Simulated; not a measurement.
C3H3Li

Input file:

```
crystal:
  periodic: [false, false, false]
  atoms:
    - symbol: C
      position_ang: [0.917935, 0.733255, -2.289239]
    - symbol: C
      position_ang: [0.630680, 0.123583, -1.211489]
    - symbol: C
      position_ang: [-0.119872, -0.564765, -0.314922]
    - symbol: Li
      position_ang: [-0.974991, 0.080677, -2.327337]
    - symbol: H
      position_ang: [1.824269, 1.212192, -2.624077]
    - symbol: H
      position_ang: [0.011779, -1.637634, -0.206039]
    - symbol: H
      position_ang: [-0.549692, -0.052222, 0.541110]
basis:
  gaussian:
    orbitals: def2-TZVPD
hamiltonian:
  xc: pbe0
output: {forces: true, orbitals: {seedname: orbitals}}
```

Launched as:

```sh
dft run input.yaml --threads 2 --pin off --max-ram 4350MiB --events-out events.jsonl --progress --plain --runs-dir runs
```

Geometry: B3LYP-D3(BJ)/6-311G**.

These are results of isolated molecule in a Gaussian basis; Kohn-Sham density functional theory, functional PBE0, not measurements.

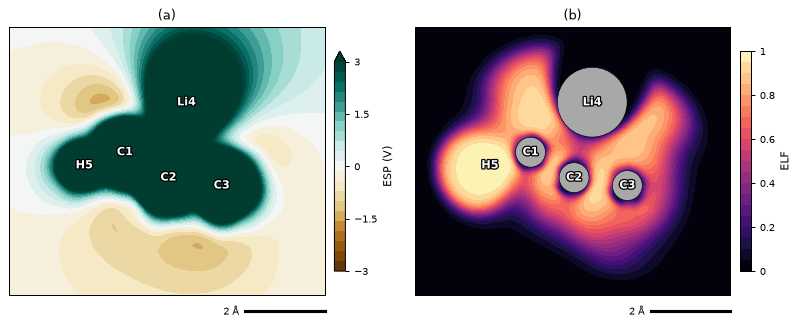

Figure 1. (a) molecular electrostatic potential; (b) ELF on the plane of atoms Li4, C1 and H5. Grey discs cover the atomic cores in the ELF map.

Read the bonding off the picture.

Answer. The section cuts through C, Li and H sites. C–C (1.27 Å): the ELF peaks at about 0.85 between the atoms: a multiple bond. C–Li (1.96 Å): the ELF peaks at about 0.55 in the valence shell of C, 0.7 Å from its nucleus, and is about 0.35 at the midpoint. C–H (1.08 Å): the ELF climbs to about 1 towards the hydrogen, as it does in any bond to H: an ordinary covalent bond to hydrogen. C–C (1.36 Å): the ELF peaks at about 0.90 between the atoms: a covalent bond. C–Li (2.00 Å): the ELF peaks at about 0.80 in the valence shell of C, 0.7 Å from its nucleus, and is about 0.70 at the midpoint. In this plane, outside the dense part of the molecule, the potential is most negative (−1.4 V) near C1.

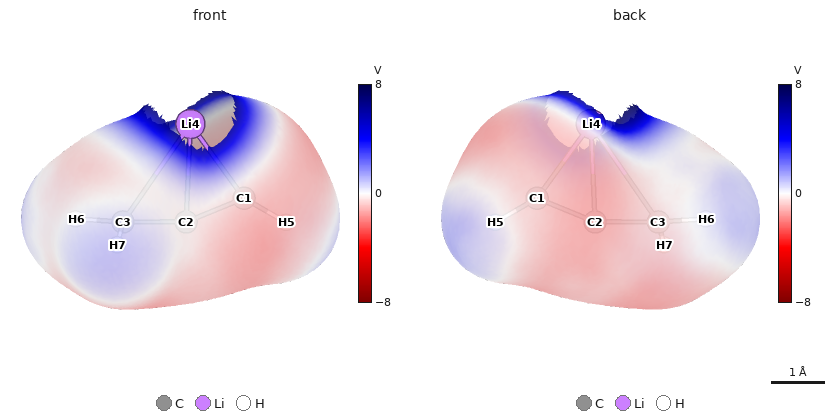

Figure 2. The molecular electrostatic potential painted on the density surface at 0.004 e/bohr³, seen from the front and from behind; the colour scale runs from red (negative) to blue (positive).

Which sites attract a positive test charge, and which a negative one?

Answer. A positive charge is drawn to the negative regions and a negative charge to the positive ones. The most negative region (about −1.4 V) lies over the π face of C1 and C2, the most positive (about +6.4 V) over Li4.

Run time: the run behind this (7 atoms in its input) took 2.4 s of wall time on 2 threads of Arm Neoverse V1. The host was shared, so the time is rough. The program was a development build.
